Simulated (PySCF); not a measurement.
**C$_{3}$H$_{9}$FO$_{2}$Si$_{2}$ (SMILES F/C=C\O[SiH2]OC[SiH3]): density, localisation and related maps**

Input

```
{"job": {"kind": "nmr", "xc": "PBE0", "basis": "pcSseg-1"}, "charge": 0, "multiplicity": 1}
F     -3.554958    -0.945818     0.261279
C     -3.717316     0.384810     0.087153
C     -2.694808     1.209647    -0.080331
O     -1.403104     0.907649    -0.105546
Si    -0.679626    -0.547321     0.048703
O      0.837947    -0.025086    -0.086889
C      1.992769    -0.828039    -0.008924
Si     3.454429     0.392896    -0.017556
H     -4.751477     0.682584     0.102466
H     -2.898711     2.265047    -0.214176
H     -1.050562    -1.448452    -1.040020
H     -0.930955    -1.142881     1.358986
H      2.007376    -1.522736    -0.854250
H      1.953053    -1.442321     0.895685
H      3.393245     1.171694    -1.252167
H      4.705873    -0.368144     0.048673
H      3.329826     1.268500     1.145927
```

Run with:

```sh
OMP_NUM_THREADS=1 python probes_run.py task.json out
```

Geometry: GFN2-xTB.

Theory: PySCF 2.14.0, PBE0/pcSseg-1, SCF density, gas phase, non-relativistic.

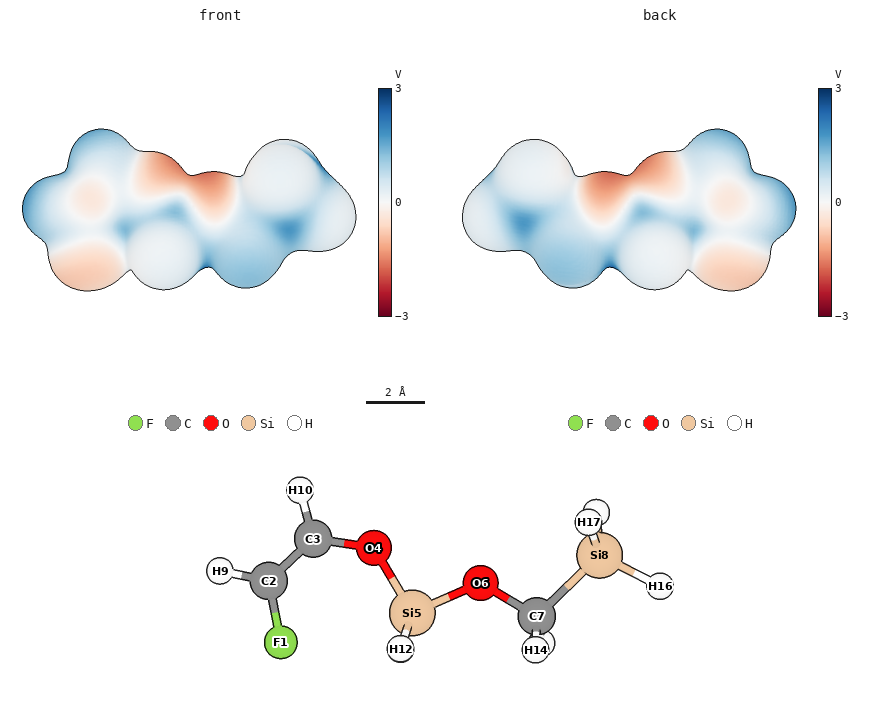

Figure 1. The electrostatic potential painted on the density surface at 0.004 e/bohr³, seen from the front and from behind; red is negative and blue positive. The bare structure is drawn below in the same view.

**Which sites attract a positive test charge, and which a negative one?**

A positive charge is drawn to the negative regions and a negative charge to the positive ones. The most negative region (about −1.6 V, or −37 kcal/mol for a unit charge) lies over O6, the most positive (about +2.3 V, or +53 kcal/mol for a unit charge) over Si5. O6 is a likely acceptor of a hydrogen bond.

**What dipole moment does the calculation give?**

Its dipole moment is 0.36 D.

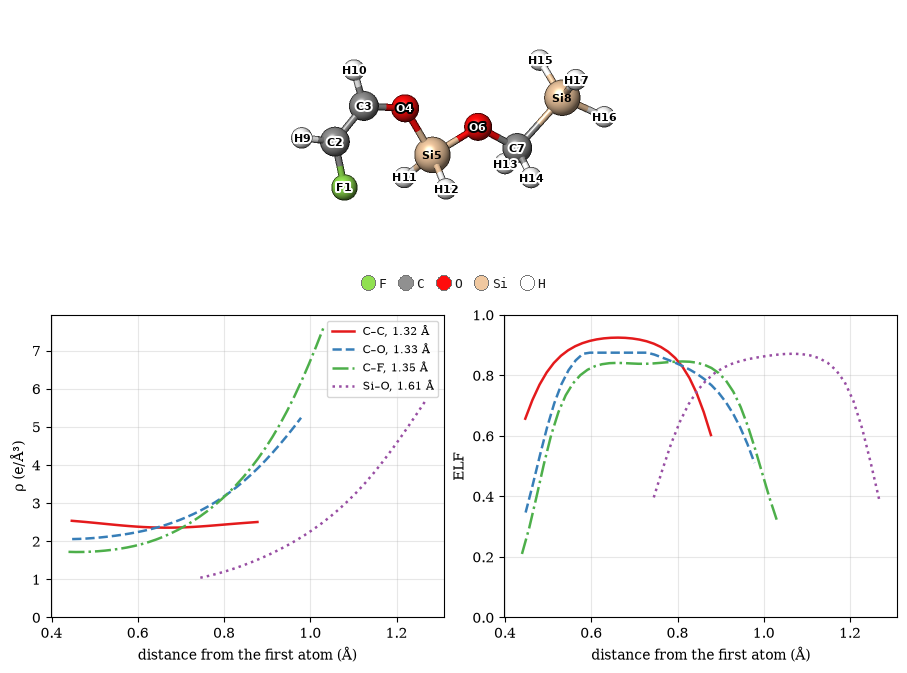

Figure 2. Electron density and electron localisation function along straight lines between neighbouring atoms. The curves leave out the atomic cores. The structure is drawn too.

**Compare the contacts.**

C–C (1.32 Å): the density is about 2.4 e/Å³ at the midpoint; the ELF peaks at about 0.95 between the atoms; a short, multiple covalent bond.
C–O (1.33 Å): the density is about 2.4 e/Å³ at the midpoint; the ELF peaks at about 0.90 between the atoms (a polar covalent bond).
C–F (1.35 Å): ρ is about 2.2 e/Å³ halfway, with its minimum of 1.7 e/Å³ about 0.5 Å from C; the ELF peaks at about 0.85 between the atoms; a polar covalent bond.
Si–O (1.61 Å): the density is about 1.2 e/Å³ at the midpoint; the ELF peaks at about 0.85 between the atoms; a short, strongly polar bond.

Run time: the PBE0/pcSseg-1 NMR shielding run behind this (17 atoms in its input) took 72 s of wall time on one thread of Arm Neoverse N1, with a peak memory of 0.85 GiB. The host was shared with other jobs, which can slow a run.
